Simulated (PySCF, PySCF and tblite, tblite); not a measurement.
# C6H11NS: a path driven as rotation about a bond, and NMR exchange, part 2 of 2

PySCF and tblite. Atoms count from 0.

### 9 Shieldings, end: PBE0/pcSseg-1

Job settings and geometry (Å):

```
{"job": {"kind": "nmr", "xc": "PBE0", "basis": "pcSseg-1", "pop": false}, "charge": 0, "multiplicity": 1}
C      2.760587     0.560952    -0.620304
N      1.368214     0.770853    -0.913446
C      0.312863     0.179551    -0.298248
C      0.641138    -0.769501     0.808529
C     -0.942587     0.499170    -0.742922
C     -2.229517     0.157690    -0.275504
C     -2.493780    -0.610756     0.981688
S     -3.538735     0.673137    -1.153020
H      3.345114     1.317347    -1.138890
H      3.105990    -0.424637    -0.952730
H      2.951489     0.654369     0.450326
H      1.150376     1.364075    -1.698121
H     -0.149711    -1.496140     0.943316
H      0.778823    -0.228199     1.745222
H      1.561795    -1.304548     0.588169
H     -0.974405     1.150620    -1.610174
H     -2.275451    -1.669868     0.836921
H     -1.897539    -0.235659     1.811348
H     -3.548202    -0.523670     1.234379
```

Standard output:

```text
coarse grid: 16024 points
cycle   1  E = -687.4964325269  dE =  1.062e+00  |g| = 4.873e-01  |ddm| = 4.041e+00
cycle   2  E = -687.3311953635  dE =  1.652e-01  |g| = 8.726e-01  |ddm| = 2.159e+00
cycle   3  E = -687.5718709472  dE = -2.407e-01  |g| = 2.094e-01  |ddm| = 1.549e+00
cycle   4  E = -687.5833205030  dE = -1.145e-02  |g| = 4.968e-02  |ddm| = 2.861e-01
cycle   5  E = -687.5840043105  dE = -6.838e-04  |g| = 1.781e-02  |ddm| = 1.060e-01
cycle   6  E = -687.5840796819  dE = -7.537e-05  |g| = 7.936e-03  |ddm| = 3.247e-02
cycle   7  E = -687.5840950015  dE = -1.532e-05  |g| = 2.322e-03  |ddm| = 9.988e-03
cycle   8  E = -687.5840963278  dE = -1.326e-06  |g| = 5.295e-04  |ddm| = 3.038e-03
final grid: 149080 points
cycle   9  E = -687.6326323564  dE = -4.249e-05  |g| = 1.165e-02  |ddm| = 4.536e-02
cycle  10  E = -687.6325465103  dE =  8.585e-05  |g| = 2.025e-02  |ddm| = 3.842e-02
cycle  11  E = -687.6326664183  dE = -1.199e-04  |g| = 3.143e-03  |ddm| = 3.114e-02
cycle  12  E = -687.6326693124  dE = -2.894e-06  |g| = 2.733e-04  |ddm| = 4.266e-03
cycle  13  E = -687.6326693271  dE = -1.470e-08  |g| = 1.388e-04  |ddm| = 5.469e-04
cycle  14  E = -687.6326693309  dE = -3.770e-09  |g| = 6.532e-05  |ddm| = 2.033e-04
cycle  15  E = -687.6326693320  dE = -1.115e-09  |g| = 2.013e-05  |ddm| = 9.498e-05
cycle  16  E = -687.6326693321  dE = -1.066e-10  |g| = 4.360e-06  |ddm| = 2.875e-05
converged SCF energy = -687.6326693321

GIAO shielding tensors (ppm)
atom      isotropic    diamagn.    paramagn.     s11        s22        s33       span
  0 C      155.316     243.445     -88.129    134.803    148.673    182.470     47.667
  1 N      166.949     327.284    -160.335    109.355    160.082    231.409    122.054
  2 C       34.869     259.011    -224.142    -44.686     12.177    137.115    181.801
  3 C      170.873     250.634     -79.761    158.947    175.603    178.069     19.122
  4 C       63.128     254.824    -191.696    -10.368     92.419    107.334    117.702
  5 C      -46.716     254.960    -301.676   -195.419    -95.228    150.498    345.917
  6 C      148.654     249.500    -100.846    128.144    142.151    175.668     47.524
  7 S     -315.099    1056.101   -1371.200  -1166.489   -181.545    402.737   1569.226
  8 H       28.777      26.878       1.899     24.398     26.960     34.974     10.576
  9 H       28.514      28.167       0.347     24.180     26.201     35.161     10.981
 10 H       28.675      28.729      -0.054     24.249     27.412     34.364     10.115
 11 H       27.912      36.683      -8.770     19.609     28.751     35.377     15.769
 12 H       28.745      32.400      -3.655     23.291     28.197     34.747     11.456
 13 H       29.708      30.626      -0.918     26.153     27.176     35.795      9.642
 14 H       29.860      31.388      -1.527     24.917     30.240     34.424      9.507
 15 H       24.815      34.825     -10.010     20.448     22.405     31.592     11.143
 16 H       28.873      29.830      -0.957     25.229     29.269     32.120      6.891
 17 H       29.030      31.184      -2.154     24.613     30.480     31.996      7.383
 18 H       28.461      28.854      -0.393     24.019     29.156     32.208      8.189
```

It took 31 s on 1 thread of Arm Neoverse V1, shared host; peak memory 0.9 GiB.

Key values: HOMO -5.34 eV, LUMO -1.47 eV; dipole 7.68 D.

### 10 Single-point energy: PBE0/pcSseg-1

Job settings and geometry (Å):

```
{"job": {"kind": "sp", "xc": "PBE0", "basis": "pcSseg-1", "pop": false}, "charge": 0, "multiplicity": 1}
C      2.122992    -1.080294    -1.909484
N      1.683811    -0.014656    -1.023878
C      0.504655    -0.311308    -0.281864
C      0.530387    -1.509251     0.621909
C     -0.525501     0.536593    -0.478327
C     -1.853499     0.553168     0.055410
C     -2.389881    -0.519732     0.942649
S     -2.834613     1.810783    -0.351486
H      2.974805    -0.717119    -2.481701
H      1.310757    -1.303802    -2.600324
H      2.414863    -2.010121    -1.401474
H      2.439029     0.246969    -0.395537
H     -0.064263    -2.324224     0.209601
H      0.133992    -1.264639     1.603801
H      1.551931    -1.865508     0.745058
H     -0.321361     1.352607    -1.160190
H     -2.238648    -1.503353     0.502133
H     -1.889611    -0.498097     1.910997
H     -3.453381    -0.360266     1.104858
```

Standard output:

```text
coarse grid: 16024 points
cycle   1  E = -687.4904897526  dE =  9.699e-01  |g| = 4.895e-01  |ddm| = 4.042e+00
cycle   2  E = -687.4161437595  dE =  7.435e-02  |g| = 7.246e-01  |ddm| = 1.534e+00
cycle   3  E = -687.5513161302  dE = -1.352e-01  |g| = 1.958e-01  |ddm| = 1.117e+00
cycle   4  E = -687.5617419777  dE = -1.043e-02  |g| = 4.767e-02  |ddm| = 2.931e-01
cycle   5  E = -687.5623823691  dE = -6.404e-04  |g| = 1.436e-02  |ddm| = 9.233e-02
cycle   6  E = -687.5624255595  dE = -4.319e-05  |g| = 5.211e-03  |ddm| = 1.756e-02
cycle   7  E = -687.5624312507  dE = -5.691e-06  |g| = 2.184e-03  |ddm| = 7.160e-03
final grid: 149080 points
cycle   8  E = -687.6118236686  dE = -4.213e-05  |g| = 1.258e-02  |ddm| = 5.314e-02
cycle   9  E = -687.6117232457  dE =  1.004e-04  |g| = 2.208e-02  |ddm| = 4.024e-02
cycle  10  E = -687.6118632923  dE = -1.400e-04  |g| = 3.483e-03  |ddm| = 3.107e-02
cycle  11  E = -687.6118665876  dE = -3.295e-06  |g| = 4.114e-04  |ddm| = 4.284e-03
cycle  12  E = -687.6118666115  dE = -2.390e-08  |g| = 2.586e-04  |ddm| = 6.836e-04
cycle  13  E = -687.6118666275  dE = -1.596e-08  |g| = 6.646e-05  |ddm| = 3.436e-04
cycle  14  E = -687.6118666286  dE = -1.111e-09  |g| = 2.122e-05  |ddm| = 9.769e-05
cycle  15  E = -687.6118666287  dE = -9.845e-11  |g| = 3.391e-06  |ddm| = 2.315e-05
converged SCF energy = -687.6118666287
```

It took 16 s on 1 thread of Arm Neoverse V1, shared host; peak memory 0.7 GiB.

Key values: HOMO -6.03 eV, LUMO -2.30 eV; dipole 5.18 D.

### 11 The path in numbers

Job settings and geometry (Å):

```
{"job": {"smiles": "CNC(C)=CC(C)=S", "charge": 0, "mult": 1, "motion": "rotation", "what": "enamine", "atoms": [2, 1], "drives": [{"terms": [["t", [3, 2, 1, 0], 0.25], ["t", [3, 2, 1, 11], 0.25], ["t", [4, 2, 1, 0], 0.25], ["t", [4, 2, 1, 11], 0.25]], "by": 180, "n": 12}], "flip": [2, 1], "study": "path", "level": {"kind": "nmr", "xc": "PBE0", "basis": "pcSseg-1"}, "fields": [60, 100, 600], "first": 5, "seed": 732, "kind": "path"}, "charge": 0, "multiplicity": 1}
C      2.179113     1.396706    -1.060877
N      1.788953     0.114993    -0.533195
C      0.550268    -0.208183    -0.085586
C      0.425373    -1.616986     0.408078
C     -0.459271     0.714833    -0.107295
C     -1.810252     0.625245     0.297542
C     -2.437185    -0.603556     0.875607
S     -2.763235     1.970296     0.121570
H      3.229107     1.357710    -1.339390
H      2.043262     2.185000    -0.315905
H      1.590915     1.652068    -1.946211
H      2.496849    -0.599022    -0.500667
H     -0.323627    -2.159945    -0.163444
H      0.128657    -1.633517     1.454115
H      1.373131    -2.144743     0.315010
H     -0.211758     1.692231    -0.495788
H     -2.390040    -1.434454     0.173002
H     -1.938292    -0.900423     1.797198
H     -3.481770    -0.399004     1.098775
```

Standard output:

```text
stationary points (kcal/mol above the start)
  n  kind          group   xTB      DFT    lowest mode
  0  minimum      Cs       0.00     0.00      33.6
  1  saddle       C1      13.03    16.45    -205.1
  2  saddle       C1      13.48    15.69    -155.8
  3  minimum      C1       0.78     2.74      49.2

GFN2-xTB energies: T/K, barrier G, reaction G (kcal/mol), k forward, k back (1/s)
 150.00    12.87     1.06   1.28e-06   2.21e-05
 200.00    13.00     1.11     0.0637      0.515
 250.00    13.16     1.16       42.5        220
 298.15    13.33     1.22   2.87e+03   1.12e+04
 350.00    13.53     1.28   7.37e+04   2.32e+05
 400.00    13.73     1.34   7.65e+05   2.06e+06
 500.00    14.16     1.46   2.06e+07   4.46e+07

PBE0/pcSseg-1 + D3(BJ) energies: T/K, barrier G, reaction G (kcal/mol), k forward, k back (1/s)
 150.00    15.64     3.01   1.15e-10   1.41e-06
 200.00    15.79     3.06   5.61e-05     0.0624
 250.00    15.96     3.12      0.149       39.8
 298.15    16.15     3.17       24.7   2.63e+03
 350.00    16.36     3.24   1.28e+03   6.69e+04
 400.00    16.57     3.30   2.19e+04   6.92e+05
 500.00    17.01     3.42    1.2e+06   1.86e+07
```

Barriers by level (kcal/mol; entropies in cal/(mol K)). Zero-point and thermal terms come from xTB in every row. ΔG‡ leaves symmetry out; the rate counts equivalent paths (a factor of 2) and all 2 saddles; effective ΔG‡, where given, is the barrier that would give that rate by Eyring's equation alone:

```tsv
level	ΔE‡	with zero-point	ΔH‡	ΔS‡	ΔG‡ (298 K)	ΔE of reaction	k at 298 K (1/s)	effective ΔG‡
GFN2-xTB	13.03	12.66	12.01	-4.4	13.33	0.78	2.9e+03	12.74
PBE0/pcSseg-1 + D3(BJ)	15.69	15.37	14.66	-5.0	16.15	2.74	25	15.55
```

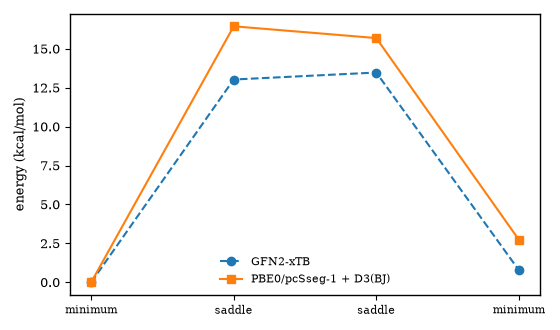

The xTB stationary points, at both levels.

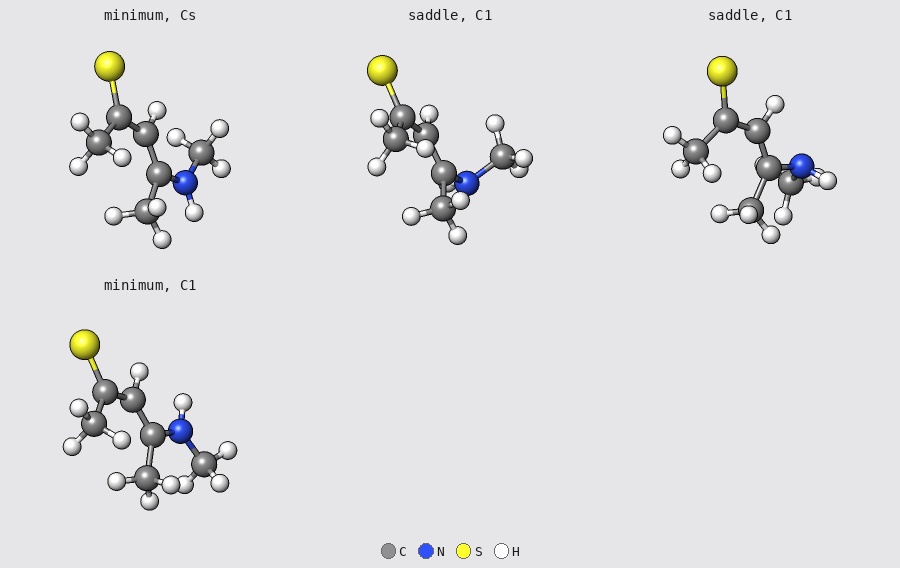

The stationary points in order.

Sites that the driver pairs across this motion, and where their lines would merge (no couplings; faster rotations or exchange between molecules can average them sooner):

```tsv
nucleus	sites: shielding (ppm)	proton frequency (MHz)	spread (Hz)	coalescence (K)	lines at 298 K
$^{13}$C	C3: 161.6; C3 (end): 170.9	600	1399	not given	–
$^{13}$C	C4: 68.4; C4 (end): 63.1	600	791	not given	–
$^{15}$N	N1: 161.1; N1 (end): 166.9	600	355	not given	–
$^{13}$C	C2: 37.1; C2 (end): 34.9	600	331	not given	–
$^{13}$C	C5: -48.7; C5 (end): -46.7	600	294	not given	–
$^{1}$H	H11: 28.36; H11 (end): 27.91	600	269	not given	–
$^{13}$C	C6: 147.9; C6 (end): 148.7	600	114	not given	–
$^{1}$H	H8, H9, H10: 28.80; H8, H9, H10 (end): 28.66	600	84	not given	–
```

A dash: the driver gave no coalescence for this row (it judged the minor form too scarce).

Rows that set an atom against itself at the end compare its shielding in the two forms.

### 12 What came out

What follows sums up all 2 parts.

| quantity | value |
| --- | --- |
| barrier (PBE0/pcSseg-1 + D3(BJ)) | ΔE‡ 15.7, ΔG‡(298 K) 16.1 kcal/mol |
| barrier (GFN2-xTB) | ΔE‡ 13.0 kcal/mol |
| rate at 298 K | 25 s⁻¹ |
| end of the path | 2.7 kcal/mol from the start |

What this shows: The barrier is 15.7 kcal/mol at the DFT level (xTB: 13.0); with thermal terms and the count of paths the DFT value gives a rate of 25 s⁻¹ at 298 K. An error of 1.4 kcal/mol changes that rate tenfold.
